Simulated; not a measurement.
CH₉BSeSi₂: several calculations on one system

## 1. Relaxation

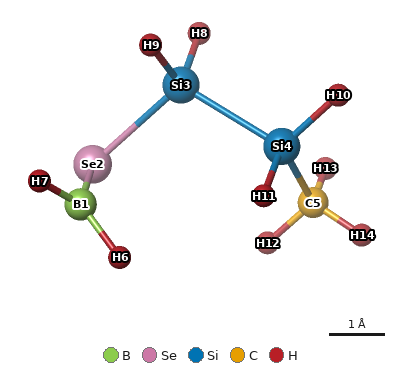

This is the input geometry for a relaxation of CH₉BSeSi₂. Style: ball-and-stick. Shown from a free direction.

The run was meant to prepare an end point of a later path (torsion) calculation, from a guessed geometry; whether the relaxed structure still is that end point isn't judged here.

Theory: RKS PBE0-D4/def2-SVP.

Input file:
```yaml
crystal:
  periodic: [false, false, false]
  atoms:
    - { symbol: B, position_ang: [-1.1107, -0.0007, 2.4915] }
    - { symbol: Se, position_ang: [0.8116, -0.2765, 2.2595] }
    - { symbol: Si, position_ang: [0.4221, -1.4369, 0.3178] }
    - { symbol: Si, position_ang: [-0.2181, -0.0447, -1.2592] }
    - { symbol: C, position_ang: [0.9209, 1.3412, -1.4832] }
    - { symbol: H, position_ang: [-1.662, 1.0069, 1.9827] }
    - { symbol: H, position_ang: [-1.7951, -0.7374, 3.0674] }
    - { symbol: H, position_ang: [1.7602, -2.0198, -0.1206] }
    - { symbol: H, position_ang: [-0.5287, -2.4853, 0.6094] }
    - { symbol: H, position_ang: [-0.4234, -0.786, -2.5001] }
    - { symbol: H, position_ang: [-1.6099, 0.4854, -0.8349] }
    - { symbol: H, position_ang: [1.0326, 1.9082, -0.4909] }
    - { symbol: H, position_ang: [1.8599, 0.9682, -1.7732] }
    - { symbol: H, position_ang: [0.5276, 2.0482, -2.2374] }
basis:
  gaussian: { orbitals: def2-SVP }
hamiltonian:
  xc: pbe0
  dispersion: d4
relax:
  f_tol: 0.015
  max_steps: 40
```

Launched with:
```bash
dft run input.yaml --threads 2 --pin off --max-ram 3072MiB --backend cpu --events-out ev --progress --plain --runs-dir out
```

What does the optimiser find from here?

Answer. After 21 geometry steps the energy has fallen by 25.3 kcal/mol. Largest force component: 2.5 eV/Å at the start, 0.013 eV/Å at the end. The largest move after the best rigid fit is that of H6, 1.59 Å. Largest moves by element: H 1.59 Å, B 0.18 Å, Si 0.15 Å, Se 0.09 Å, C 0.07 Å. Near-neighbour distances that change, for instance: Si3–Si4 2.199 → 2.345 Å, Si4–C5 1.808 → 1.881 Å, Si4–H11 1.549 → 1.496 Å, B1–H6 1.256 → 1.205 Å. Bond angles that change, for instance: B1–Se2–Si3 90.3° → 98.3°, H6–B1–H7 116.9° → 122.3°, Si4–Si3–H8 106.9° → 111.7°. Among other motions, groups turn about B1–Se2 by about 90°. The run took 2.3 min on 2 threads of Arm Neoverse V1 (shared host), peak memory 0.4 GiB.

History of the run:

```csv
step,"E − E(0), kcal/mol","largest force component, eV/Å"
0,0.00,2.5132
1,-9.29,0.9122
2,-9.88,0.4351
3,-10.43,0.0585
4,-10.53,0.0624
5,-10.63,0.0690
6,-11.13,0.2141
7,-12.44,0.4179
8,-14.73,0.4696
9,-17.60,0.6334
10,-19.85,0.6406
11,-21.96,0.5913
12,-23.48,0.3726
13,-24.48,0.2252
14,-25.05,0.1281
15,-25.24,0.0493
16,-25.26,0.0964
17,-25.28,0.1394
18,-25.30,0.1304
19,-25.33,0.0394
20,-25.33,0.0229
21,-25.33,0.0132
```

Final geometry:

```xyz
14

B    -1.1104    0.1613    2.5695
Se    0.7286   -0.2387    2.2562
Si    0.4698   -1.5227    0.3433
Si   -0.2886   -0.1126   -1.3702
C     0.8652    1.3657   -1.5177
H    -1.3519    0.8475    3.5300
H    -1.9773   -0.2586    1.8443
H     1.8272   -2.0760    0.0446
H    -0.4552   -2.6571    0.6425
H    -0.3534   -0.8775   -2.6565
H    -1.6754    0.3267   -1.0195
H     0.9233    1.9015   -0.5581
H     1.8810    1.0446   -1.7940
H     0.5041    2.0668   -2.2855
```

After the run, drawn alike:

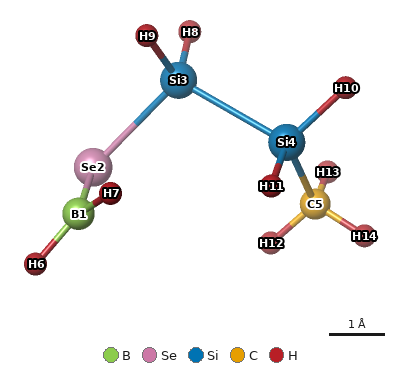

## 2. Relaxation

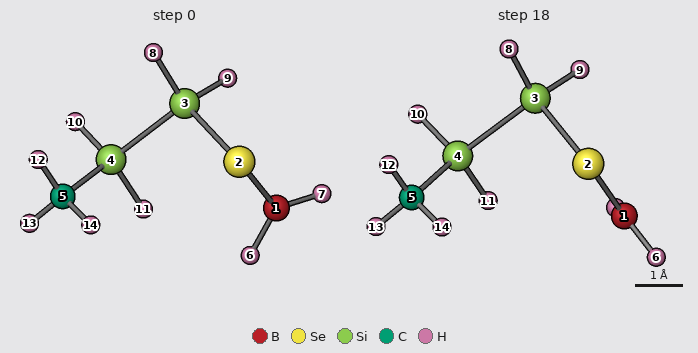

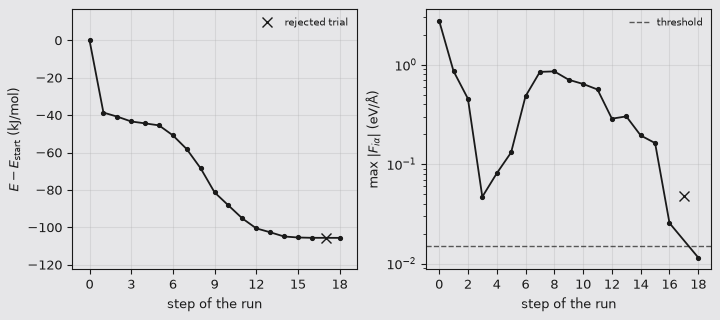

First and last geometry of a relaxation of CH$_{9}$BSeSi$_{2}$, with the history of the run. The picture is a ball-and-stick view, seen face on.

The run was meant to prepare an end point of a later path (torsion) calculation, from a guessed geometry; whether the relaxed structure still is that end point isn't judged here.

These are results of RKS PBE0-D4/def2-SVP, not measurements. Set-up: no spin polarisation; force threshold 0.015 eV/Å; at most 40 steps.

Question: Did the run converge, and what did it change?

Answer: It converged. After 17 accepted moves (18 points after the start) the energy has fallen by 105.6 kJ/mol. Largest force component: 2.8 eV/Å at the start, 0.011 eV/Å at the end. The line search rejected the trial step at point 17 of the run, counted from 0. H6 moves most after the best rigid fit: 1.56 Å. By element the largest moves are H 1.56 Å, B 0.20 Å, Si 0.16 Å, Se 0.07 Å, C 0.06 Å. Some distances before and after: Si3–Si4 2.199 → 2.345 Å, Si4–C5 1.808 → 1.882 Å, Si4–H11 1.549 → 1.497 Å, B1–H6 1.256 → 1.205 Å. Among the angles between lasting bonds that change: B1–Se2–Si3 90.3° → 98.3°, H6–B1–H7 116.9° → 122.2°, Si4–Si3–H8 106.9° → 111.7°. Among other motions, groups turn about B1–Se2 by about 90°.

```
step  E − E(0), kJ/mol  largest force component, eV/Å      note
   0              0.00                         2.7869          
   1            -38.62                         0.8654          
   2            -40.80                         0.4564          
   3            -43.37                         0.0469          
   4            -44.39                         0.0808          
   5            -45.46                         0.1312          
   6            -50.80                         0.4822          
   7            -58.19                         0.8493          
   8            -68.43                         0.8589          
   9            -81.29                         0.7073          
  10            -88.28                         0.6417          
  11            -95.22                         0.5646          
  12           -100.53                         0.2870          
  13           -102.61                         0.3026          
  14           -104.86                         0.1945          
  15           -105.40                         0.1630          
  16           -105.57                         0.0255          
  17           -105.47                         0.0476  rejected
  18           -105.61                         0.0115
```

## 3. Path

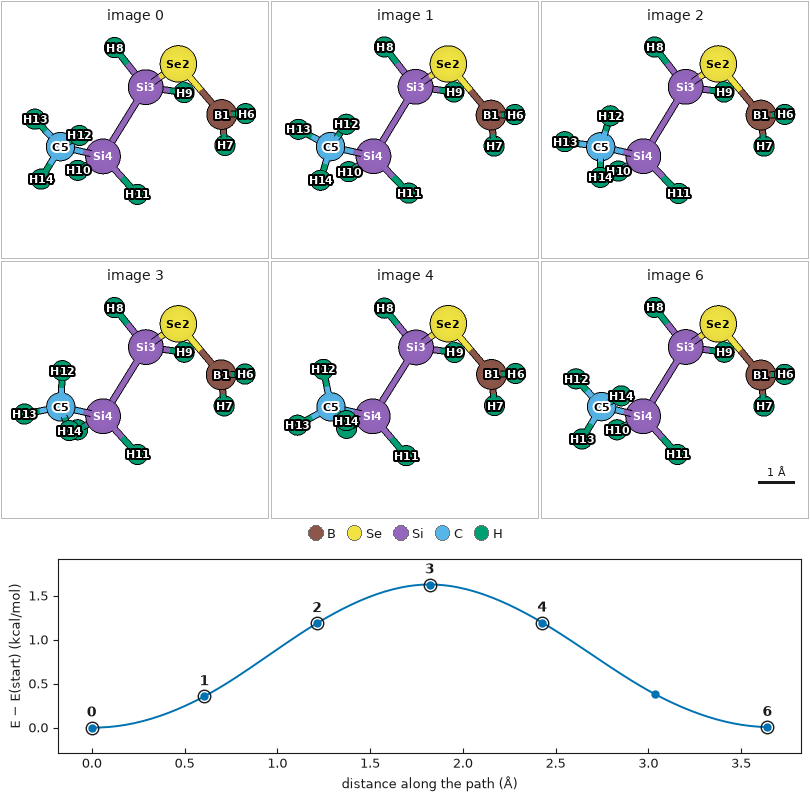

A search for the minimum-energy path of CH₉BSeSi₂ by the nudged elastic band. Images are numbered from 0 (start) to 6 (end). Style: ball-and-stick. Shown from a free direction.

Computed with RKS PBE0-D4/def2-SVP. Run with 5 movable images; climbing image; force threshold 0.03 eV/Å; iteration limit 44; starting path by image-dependent pair potential.

**What happens along the path, and what is the barrier?**

The motion is a rotation about the Si4–C5 bond by about 120°. No bond forms or breaks between the ends. The two ends have the same energy, and the highest point, image 3, lies 1.63 kcal/mol above the start. The band converged in 5 iterations, with a climbing image at the top. At the top, the vibrational analysis gives one imaginary mode (171i cm⁻¹), as a transition state must have.

Cost: 2.9 min on 2 threads of Arm Neoverse V1, on a shared host, peak memory 0.41 GiB.
